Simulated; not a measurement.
## The perfect armchair graphene nanoribbon (N = 12, H edges)

Aim: is the armchair graphene nanoribbon (N = 12, H edges) a metal or a semiconductor?

Main program and level: unnamed code; DFT PBE, plane waves, PAW; relaxation of a wire's period, in the first sound run; inputs show where later runs differ.

### 1. Starting point

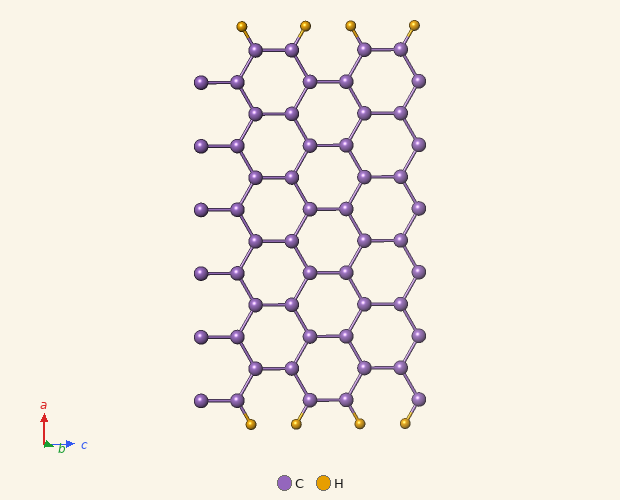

The starting structure, seen from the side, with the c axis across the page (carbon purple, hydrogen orange). 1×1×2 cells are drawn. Some periodic images of atoms are drawn too.

The cell holds 28 atoms: 24 C and 4 H. Cell: a = 22.381 Å, b = 7.000 Å, c = 4.260 Å, α = 90.0°, β = 90.0°, γ = 90.0°. Vacuum lies along a and b. The structure's axis is c.

### 2. The relaxed wire

Band widths follow the bond lengths, so the wire is relaxed first. The atoms and the third cell vector are free; the box across stays fixed as vacuum. A Fermi-Dirac smearing is set since the result may be a metal. The pressure printed is a third of the stress's trace over the whole box, vacuum included; only the stress along the axis is relaxed.

Input file input.yaml:

```yaml
crystal:
  lattice:
    - [22.381, 0.0, 0.0]
    - [0.0, 7.0, 0.0]
    - [0.0, 0.0, 4.26]
  atoms:
    - { symbol: C, position: [0.197785943, 0.5, 0.0] }
    - { symbol: C, position: [0.307678805, 0.5, 0.0] }
    - { symbol: C, position: [0.417571667, 0.5, 0.0] }
    - { symbol: C, position: [0.527464529, 0.5, 0.0] }
    - { symbol: C, position: [0.637357391, 0.5, 0.0] }
    - { symbol: C, position: [0.747250253, 0.5, 0.0] }
    - { symbol: C, position: [0.197785943, 0.5, 0.333333333] }
    - { symbol: C, position: [0.307678805, 0.5, 0.333333333] }
    - { symbol: C, position: [0.417571667, 0.5, 0.333333333] }
    - { symbol: C, position: [0.527464529, 0.5, 0.333333333] }
    - { symbol: C, position: [0.637357391, 0.5, 0.333333333] }
    - { symbol: C, position: [0.747250253, 0.5, 0.333333333] }
    - { symbol: H, position: [0.843599981, 0.5, 0.374413146] }
    - { symbol: H, position: [0.156382646, 0.5, 0.458920188] }
    - { symbol: C, position: [0.252732374, 0.5, 0.5] }
    - { symbol: C, position: [0.362625236, 0.5, 0.5] }
    - { symbol: C, position: [0.472518098, 0.5, 0.5] }
    - { symbol: C, position: [0.58241096, 0.5, 0.5] }
    - { symbol: C, position: [0.692303822, 0.5, 0.5] }
    - { symbol: C, position: [0.802196684, 0.5, 0.5] }
    - { symbol: C, position: [0.252732374, 0.5, 0.833333333] }
    - { symbol: C, position: [0.362625236, 0.5, 0.833333333] }
    - { symbol: C, position: [0.472518098, 0.5, 0.833333333] }
    - { symbol: C, position: [0.58241096, 0.5, 0.833333333] }
    - { symbol: C, position: [0.692303822, 0.5, 0.833333333] }
    - { symbol: C, position: [0.802196684, 0.5, 0.833333333] }
    - { symbol: H, position: [0.156382646, 0.5, 0.874413146] }
    - { symbol: H, position: [0.843599981, 0.5, 0.958920188] }
kpoints:
  mp_grid: { grid: [1, 1, 19] }
scf:
  occupations: { method: fermi_dirac, width: 0.05 }
hamiltonian:
  xc: pbe
relax:
  cell: { fix: [a, b, alpha, beta, gamma] }
  max_steps: 45
  f_tol: 0.03
```

Run with:

```
dft run input.yaml --threads 4 --pin off --max-ram 16384MiB --backend cpu --events-out ev --progress --plain --runs-dir out
```

Numbers of over 12 decimals in the logs are rounded to 6 here.

Output:

```text
Engine: dft, aarch64-unknown-linux-gnu
Pseudopotentials: kind: paw
Pseudopotential: C, paw, valence charge 4, recommended cutoff 420 eV (normal), C.paw
Pseudopotential: H, paw, valence charge 1, recommended cutoff 420 eV (normal), H.paw
Functional definition: PBE
  parameter kappa = 0.804
  parameter beta = 0.066725
  exchange = pbe_x(kappa = kappa, mu = beta*pi^2/3)
  correlation = pbe_c(beta = beta)
Crystal: 28 atoms, lattice volume = 667.401 Å³
Basis set: ecut = 420 eV, 13059 PW (Γ), exchange–correlation on 300×96×60 points (8 copies of the dense FFT grid, shifted against one another)
Bands: 78, of which v1, the nominal top of the filled ones, is band 50 counted from 1 (49 counted from 0)
Symmetry: 8 space group operations
Space group: Pmma (ITA 51), of the structure as read, at distance tolerance 8.7e-5 Å
k-points: 10 of 19
Non-local potential: C, projectors of the file, l = 0: 2, l = 1: 2, l = 2: 1
Non-local potential: H, projectors of the file, l = 0: 2, l = 1: 1
PAW form: soft (Blöchl's): semilocal exchange-correlation on the pseudo side does not see the compensation charge
PAW one-centre angular grid: C, 110 points (default); XC on 64 Gauss nodes
PAW one-centre angular grid: H, 110 points (default); XC on 64 Gauss nodes
Initial density: superposition of atomic densities (neutral atoms: chi_scale 0, normalization atom), corrected by the library's trained network
Initial wavefunctions: pseudopotential atomic-orbital guess
Functional: x = pbe(κ = 0.804, μ = 0.219515), c = pbe(β = 0.066725)
SCF iter   1: F=—  HF=-6085.622365 eV  |F-HF|=—  |Δ(HF+E_count)|=         —  Δρ=2.55e-3  dr2=1.43e-1  ethr=1.77e-3  ⟨swp⟩=10.3  Hψ=4652  notcnv=0  defer=140
preconditioner: auto → Resta (q_TF=auto, 1.988 Å⁻¹)  ε∞=2.0  [insulator: Δε(μ)=0.531 eV  Ē_g=14.386 eV  σ=0.050 eV  W_gap=0.99  n_scr=100 (ndim 8)  ℏωp=14.4 eV  f_vac=0.593  D(μ)=0.02/eV (n_scr^D=0)  ε∞_Penn≈2.0  vacuum switching on, ρ_ref=1.5e-2 e/Å³]
SCF iter   2: F=—  HF=-6085.602524 eV  |F-HF|=—  |Δ(HF+E_count)|=   1.98e-2  Δρ=2.04e-3  dr2=7.63e-2  ethr=1.43e-4  ⟨swp⟩=2.0  Hψ=1225  notcnv=0  defer=208
SCF iter   3: F=—  HF=-6085.592085 eV  |F-HF|=—  |Δ(HF+E_count)|=   1.04e-2  Δρ=1.01e-3  dr2=1.28e-2  ethr=7.63e-5  ⟨swp⟩=2.0  Hψ=884  notcnv=0  defer=208
SCF iter   4: F=—  HF=-6085.590949 eV  |F-HF|=—  |Δ(HF+E_count)|=   1.14e-3  Δρ=4.41e-4  dr2=1.98e-3  ethr=1.28e-5  ⟨swp⟩=2.1  Hψ=1051  notcnv=0  defer=209
SCF iter   5: F=—  HF=-6085.591790 eV  |F-HF|=—  |Δ(HF+E_count)|=   8.42e-4  Δρ=1.41e-4  dr2=9.90e-5  ethr=1.98e-6  ⟨swp⟩=2.3  Hψ=980  notcnv=0  defer=209
SCF iter   6: F=—  HF=-6085.592082 eV  |F-HF|=—  |Δ(HF+E_count)|=   2.92e-4  Δρ=4.97e-5  dr2=1.38e-5  ethr=9.90e-8  ⟨swp⟩=2.1  Hψ=1199  notcnv=0  defer=209
SCF iter   7: F=—  HF=-6085.592092 eV  |F-HF|=—  |Δ(HF+E_count)|=   1.02e-5  Δρ=1.29e-5  dr2=1.34e-6  ethr=1.38e-8  ⟨swp⟩=2.1  Hψ=949  notcnv=0  defer=209
SCF iter   8: F=-6085.592092 eV  HF=-6085.592092 eV  |F-HF|=3.51e-7  |Δ(HF+E_count)|=   1.83e-7  Δρ=4.05e-6  dr2=6.69e-8  ethr=1.00e-10  ⟨swp⟩=3.4  Hψ=2751  notcnv=0
SCF 1 converged in 8 iterations: F = -6085.592092 eV  dr2 = 6.69e-8
  greatest PAW one-centre occupation: 0.674 electrons in one spin orbital (limit 2), on the C atom at site 24 (counted from 0), in its partial waves of l = 0
relax step   1: F+E_penalty+E_count = -6085.59209222 eV  Δ(F+E_penalty+E_count) = +0.000e0 eV  max|allowed force component| = 2.321e0 eV/Å  Δτ_max = 0.0000 Å  P = +0.662 GPa  Ω = 667.401 Å³  fix = [a, b, alpha, beta, gamma]  reactions: a +0.599, b +0.112 GPa  (8 SCF iters, dr2 threshold 1.00e-7 eV, accepted)
Crystal: 28 atoms, lattice volume = 671.253 Å³
Basis set: ecut = 420 eV, 13131 PW (Γ), exchange–correlation on 300×96×60 points (8 copies of the dense FFT grid, shifted against one another)
Initial density: handed on by an earlier stage of this run
Initial wavefunctions: those handed on with the density
iter 1 solved again at ethr=8.13e-5 eV; its pass at ethr=3.10e-3 eV (dr2=8.13e-2 eV) is discarded
SCF iter   1: F=—  HF=-6085.812965 eV  |F-HF|=—  |Δ(HF+E_count)|=         —  Δρ=3.96e-3  dr2=8.36e-2  ethr=8.13e-5  ⟨swp⟩=5.4  Hψ=3345  notcnv=0  defer=1
preconditioner: auto → Resta (q_TF=auto, 1.986 Å⁻¹)  ε∞=2.0  [insulator: Δε(μ)=0.576 eV  Ē_g=14.070 eV  σ=0.050 eV  W_gap=0.99  n_scr=100 (ndim 8)  ℏωp=14.3 eV  f_vac=0.597  D(μ)=0.01/eV (n_scr^D=0)  ε∞_Penn≈2.0  vacuum switching on, ρ_ref=1.4e-2 e/Å³]
SCF iter   2: F=—  HF=-6085.794438 eV  |F-HF|=—  |Δ(HF+E_count)|=   1.85e-2  Δρ=1.67e-3  dr2=1.88e-2  ethr=8.13e-5  ⟨swp⟩=3.6  Hψ=1449  notcnv=0  defer=11
SCF iter   3: F=—  HF=-6085.793600 eV  |F-HF|=—  |Δ(HF+E_count)|=   8.38e-4  Δρ=8.59e-4  dr2=1.27e-2  ethr=1.88e-5  ⟨swp⟩=2.8  Hψ=1275  notcnv=0  defer=19
SCF iter   4: F=—  HF=-6085.791844 eV  |F-HF|=—  |Δ(HF+E_count)|=   1.76e-3  Δρ=3.31e-4  dr2=6.97e-4  ethr=1.27e-5  ⟨swp⟩=2.0  Hψ=863  notcnv=0  defer=20
SCF iter   5: F=—  HF=-6085.791992 eV  |F-HF|=—  |Δ(HF+E_count)|=   1.48e-4  Δρ=1.15e-4  dr2=5.66e-5  ethr=6.97e-7  ⟨swp⟩=2.0  Hψ=1008  notcnv=0  defer=23
SCF iter   6: F=—  HF=-6085.792005 eV  |F-HF|=—  |Δ(HF+E_count)|=   1.32e-5  Δρ=3.22e-5  dr2=6.73e-6  ethr=5.66e-8  ⟨swp⟩=2.0  Hψ=943  notcnv=0  defer=23
SCF iter   7: F=-6085.792006 eV  HF=-6085.792006 eV  |F-HF|=1.17e-7  |Δ(HF+E_count)|=   1.28e-6  Δρ=1.01e-5  dr2=7.38e-7  ethr=2.80e-9  ⟨swp⟩=4.6  Hψ=2363  notcnv=0
SCF 2 converged in 7 iterations: F = -6085.792006 eV  dr2 = 7.38e-7
  greatest PAW one-centre occupation: 0.676 electrons in one spin orbital (limit 2), on the C atom at site 25 (counted from 0), in its partial waves of l = 0
relax step   2: F+E_penalty+E_count = -6085.79200632 eV  Δ(F+E_penalty+E_count) = -1.999e-1 eV  max|allowed force component| = 6.879e-1 eV/Å  Δτ_max = 0.0439 Å  P = +0.205 GPa  Ω = 671.253 Å³  energy of the carried Pulay correction = -4.460e-3 eV  fix = [a, b, alpha, beta, gamma]  reactions: a +0.326, b +0.104 GPa  (7 SCF iters, dr2 threshold 2.80e-6 eV, accepted)
Crystal: 28 atoms, lattice volume = 672.005 Å³
Basis set: ecut = 420 eV, 13159 PW (Γ), exchange–correlation on 300×96×60 points (8 copies of the dense FFT grid, shifted against one another)
iter 1 solved again at ethr=1.27e-5 eV; its pass at ethr=3.10e-3 eV (dr2=1.27e-2 eV) is discarded
SCF iter   1: F=—  HF=-6085.812671 eV  |F-HF|=—  |Δ(HF+E_count)|=         —  Δρ=1.63e-3  dr2=1.29e-2  ethr=1.27e-5  ⟨swp⟩=3.2  Hψ=3027  notcnv=0  defer=1
[...]
relax step   4: F+E_penalty+E_count = -6085.80958305 eV  Δ(F+E_penalty+E_count) = -1.450e-4 eV  max|allowed force component| = 1.814e-2 eV/Å  Δτ_max = 0.0019 Å  P = +0.031 GPa  Ω = 672.139 Å³  energy of the carried Pulay correction = -5.483e-3 eV  fix = [a, b, alpha, beta, gamma]  reactions: a -0.008, b +0.103 GPa  (5 SCF iters, dr2 threshold 2.86e-7 eV, accepted)
Initial wavefunctions: pseudopotential atomic-orbital guess (no wavefunctions were taken with the density)
iter 1 solved again at ethr=4.23e-7 eV; its pass at ethr=3.10e-3 eV (dr2=4.23e-4 eV) is discarded
SCF iter   1: F=—  HF=-6085.814498 eV  |F-HF|=—  |Δ(HF+E_count)|=         —  Δρ=4.22e-5  dr2=1.08e-6  ethr=4.23e-7  ⟨swp⟩=14.1  Hψ=9952  notcnv=0  defer=14
preconditioner: auto → Resta (q_TF=auto, 1.986 Å⁻¹)  ε∞=2.0  [insulator: Δε(μ)=0.602 eV  Ē_g=14.080 eV  σ=0.050 eV  W_gap=1.00  n_scr=100 (ndim 8)  ℏωp=14.3 eV  f_vac=0.596  D(μ)=0.01/eV (n_scr^D=0)  ε∞_Penn≈2.0  vacuum switching on, ρ_ref=1.4e-2 e/Å³]
SCF iter   2: F=—  HF=-6085.815104 eV  |F-HF|=—  |Δ(HF+E_count)|=   6.06e-4  Δρ=2.14e-5  dr2=2.72e-7  ethr=1.08e-9  ⟨swp⟩=3.2  Hψ=1641  notcnv=0  defer=10
SCF iter   3: F=—  HF=-6085.815336 eV  |F-HF|=—  |Δ(HF+E_count)|=   2.32e-4  Δρ=3.46e-6  dr2=1.57e-7  ethr=2.72e-10  ⟨swp⟩=2.3  Hψ=1150  notcnv=0  defer=10
SCF iter   4: F=—  HF=-6085.815341 eV  |F-HF|=—  |Δ(HF+E_count)|=   5.03e-6  Δρ=1.07e-6  dr2=2.48e-8  ethr=1.57e-10  ⟨swp⟩=2.0  Hψ=878  notcnv=0  defer=10
SCF iter   5: F=—  HF=-6085.815341 eV  |F-HF|=—  |Δ(HF+E_count)|=   3.40e-7  Δρ=4.85e-7  dr2=1.21e-9  ethr=2.48e-11  ⟨swp⟩=2.0  Hψ=827  notcnv=0  defer=10
SCF iter   6: F=—  HF=-6085.815341 eV  |F-HF|=—  |Δ(HF+E_count)|=   1.26e-9  Δρ=1.72e-7  dr2=5.22e-10  ethr=1.00e-12  ⟨swp⟩=5.0  Hψ=2601  notcnv=0
SCF iter   7: F=-6085.815341 eV  HF=-6085.815341 eV  |F-HF|=3.38e-9  |Δ(HF+E_count)|=   1.17e-9  Δρ=6.22e-8  dr2=2.20e-11  ethr=1.00e-12  ⟨swp⟩=4.3  Hψ=2238  notcnv=0
SCF 5 converged in 7 iterations: F = -6085.815341 eV  dr2 = 2.20e-11
relax step   5: F+E_penalty+E_count = -6085.81534093 eV  Δ(F+E_penalty+E_count) = -5.758e-3 eV  max|allowed force component| = 1.883e-2 eV/Å  Δτ_max = 0.0000 Å  P = +0.041 GPa  Ω = 672.139 Å³  fix = [a, b, alpha, beta, gamma]  reactions: a -0.011, b +0.126 GPa  stress off target by 9.13e-3 GPa on what of the cell is left free  SCF on the basis re-selected at this cell (its energy is not comparable with the rows above)  (7 SCF iters)
basis re-selected at this cell: Δ(F+E_penalty+E_count) = -5.758e-3 eV, ΔP = +0.011 GPa vs the last step (what re-selecting the basis moved, of the pressure what is left beyond the Pulay correction that the steps carried, after the strain that the cell walked since its last selection, with what the two solves' SCF thresholds leave and, on support functions, any second-order correction that the steps lacked; it is no m [...]
SCF converged after 7 iterations
Free energy (F): -6085.815341 eV
Harris-Foulkes:  -6085.815341 eV  (|F-HF|=3.38e-9)
Internal energy: -6085.815158 eV  (E = F + TS)
E sigma→0 (E₀):  -6085.815250 eV
Entropy (-TS):   -0.000183 eV (-0.007 meV/atom)
Fermi energy:    -0.369900 eV
--- Per-component energies (eV) ---
  E_band       = -933.634278
  E_kinetic    = 2231.929284
  E_local      = -21764.447673  (includes V_loc(G=0)·N_el)
  E_nonlocal   = 662.096956
  E_hartree    = 9786.137978
  E_xc         = -1185.930480
  E_vxc        = -1469.616811  (∫ρ·V_xc dr)
  E_paw        = -2386.352060  (= ΣΔE_a)
  E_vpaw       = -165.866850  (= ΣTr[D̂ρ^β])
  E_aug_tail   = -0.005392  (compensation charges beyond the density's cutoff)
  E_ewald      = 6570.756229
  E_smearing   = -0.000183  (= −TS)
  E_closure    = -0.000000  (closes the sum)
  Σ components = -6085.815341   (vs F -6085.815341, Δ=0.00e0)
--- Forces (eV/Å), atoms counted from 1 ---
  atom   1  C     -0.00273382     0.00000000     0.00108520
  atom   2  C     -0.00695282     0.00000000    -0.00492532
  atom   3  C     -0.00027579     0.00000000    -0.01648532
  atom   4  C      0.00765390    -0.00000000    -0.00520256
  atom   5  C     -0.00753872     0.00000000    -0.00447739
  atom   6  C     -0.00154063     0.00000000    -0.01883384
  atom   7  C     -0.00273382     0.00000000    -0.00108520
  atom   8  C     -0.00695282     0.00000000     0.00492532
  atom   9  C     -0.00027579     0.00000000     0.01648532
  atom  10  C      0.00765390    -0.00000000     0.00520256
  atom  11  C     -0.00753872     0.00000000     0.00447739
  atom  12  C     -0.00154063     0.00000000     0.01883384
  atom  13  H     -0.00429656     0.00000000    -0.00134854
  atom  14  H      0.00429656     0.00000000     0.00134854
  atom  15  C      0.00154063     0.00000000    -0.01883384
  atom  16  C      0.00753872     0.00000000    -0.00447739
  atom  17  C     -0.00765390    -0.00000000    -0.00520256
  atom  18  C      0.00027579     0.00000000    -0.01648532
  atom  19  C      0.00695282     0.00000000    -0.00492532
  atom  20  C      0.00273382     0.00000000     0.00108520
  atom  21  C      0.00154063     0.00000000     0.01883384
  atom  22  C      0.00753872     0.00000000     0.00447739
  atom  23  C     -0.00765390    -0.00000000     0.00520256
  atom  24  C      0.00027579     0.00000000     0.01648532
  atom  25  C      0.00695282     0.00000000     0.00492532
  atom  26  C      0.00273382     0.00000000    -0.00108520
  atom  27  H      0.00429656     0.00000000    -0.00134854
  atom  28  H     -0.00429656     0.00000000     0.00134854
  max |Σ_I F_I| component: 6.51e-18 eV/Å
--- Stress (GPa, compression-positive) ---
       -0.010924       0.000000       0.000000
        0.000000       0.126212       0.000000
        0.000000       0.000000       0.009127
  P = ⅓ Tr σ = 0.0415 GPa (0.415 kbar)
--- Relaxed structure (4 steps of the walk, 4 accepted, 1 SCFs on fresh bases) ---
  F+E_penalty+E_count = -6085.81534093 eV   max|allowed force component| = 1.883e-2 eV/Å   (the final SCF, on the basis selected at the relaxed cell)
  cell:  # Å, volume = 672.1387 Å³
    - [22.381, 0.0, 0.0]
    - [0.0, 7.0, 0.0]
    - [0.0, 0.0, 4.290238]
  atoms:
    - { symbol: C, position: [0.198437, 0.5, 0.00680976] }
    - { symbol: C, position: [0.307162, 0.5, -2.9031233443529566e-5] }
    - { symbol: C, position: [0.417439, 0.5, -0.000451174] }
    - { symbol: C, position: [0.527601, 0.5, 0.000254126] }
    - { symbol: C, position: [0.637506, 0.5, 0.000607433] }
    - { symbol: C, position: [0.747797, 0.5, -0.00124203] }
    - { symbol: C, position: [0.198437, 0.5, 0.326524] }
    - { symbol: C, position: [0.307162, 0.5, 0.333362] }
    - { symbol: C, position: [0.417439, 0.5, 0.333785] }
    - { symbol: C, position: [0.527601, 0.5, 0.333079] }
    - { symbol: C, position: [0.637506, 0.5, 0.332726] }
    - { symbol: C, position: [0.747797, 0.5, 0.334575] }
    - { symbol: H, position: [0.844378, 0.5, 0.386943] }
    - { symbol: H, position: [0.155622, 0.5, 0.446390] }
    - { symbol: C, position: [0.252203, 0.5, 0.498758] }
    - { symbol: C, position: [0.362494, 0.5, 0.500607] }
    - { symbol: C, position: [0.472399, 0.5, 0.500254] }
    - { symbol: C, position: [0.582561, 0.5, 0.499549] }
    - { symbol: C, position: [0.692838, 0.5, 0.499971] }
    - { symbol: C, position: [0.801563, 0.5, 0.506810] }
    - { symbol: C, position: [0.252203, 0.5, 0.834575] }
    - { symbol: C, position: [0.362494, 0.5, 0.832726] }
    - { symbol: C, position: [0.472399, 0.5, 0.833079] }
    - { symbol: C, position: [0.582561, 0.5, 0.833785] }
    - { symbol: C, position: [0.692838, 0.5, 0.833362] }
    - { symbol: C, position: [0.801563, 0.5, 0.826524] }
    - { symbol: H, position: [0.155622, 0.5, 0.886943] }
    - { symbol: H, position: [0.844378, 0.5, 0.946390] }
```

Run time: 38 s. Hardware: 4 threads of Arm Neoverse V2, shared host; peak memory 1.6 GiB; 2.5 min of CPU time.

The steps of the relaxation:

```csv
step,energy less that of the first step (eV),largest force component (eV/Å),pressure (GPa),volume (Å³)
1,0.0000,2.3208,0.66,667.40
2,-0.1999,0.6879,0.20,671.25
3,-0.2173,0.0677,0.07,672.00
4,-0.2175,0.0181,0.03,672.14
5*,-0.2232,0.0188,0.04,672.14
```

Relaxation steps marked * repeat the geometry before them on a plane-wave basis chosen anew for their cell, so energy and pressure can jump there.

Forces are held to the 8 operations that the run works with; a distortion that breaks them can't arise in this run.

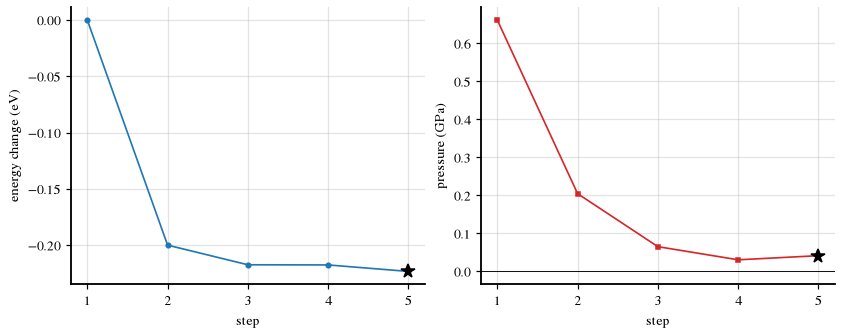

Energy and pressure along the relaxation. Stars mark steps on a basis chosen anew.

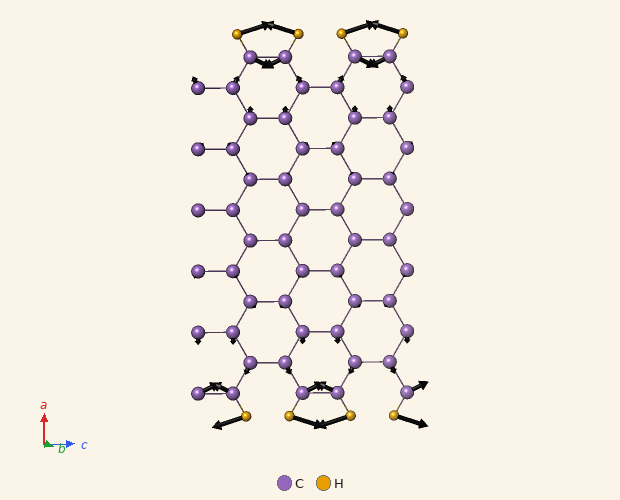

Displacements in the relaxation, exaggerated, measured against the changing cell; the longest in the cell stands for 0.06 Å. 1×1×2 cells are drawn. Some periodic images of atoms are drawn too.

```csv
cell as run,before,after,change
c (Å),4.260,4.290,+0.7 %
```

The atoms that moved most (Å, along periodic axes as changes of fractional coordinates times the final cell, across vacuum about the mean position):

```csv
atom,dx,dy,dz,length
H14,-0.017,0.000,-0.054,0.056
H28,0.017,0.000,-0.054,0.056
H13,0.017,0.000,0.054,0.056
H27,-0.017,0.000,0.054,0.056
C1,0.014,0.000,0.029,0.033
C20,-0.014,0.000,0.029,0.033
C7,0.014,0.000,-0.029,0.033
C26,-0.014,0.000,-0.029,0.033
```

Numbers from this step:

| Quantity | Value |
| --- | --- |
| energy at zero smearing | -6085.8152 eV |
| cell length along the wire | 4.290 Å |

The cell's length comes to 4.290 Å with spin left out.

(Continued in part 2 of 3.)

[Logs are printed without paths, hosts, clocks, repeated set-up lines and the standing remarks that a program may print on its own settings, such as how far it seeks lower states.]

[Hosts, paths, dates, database ids (printed as entryN), source tags and the programs' standing remarks are cut or masked in the printed files.]
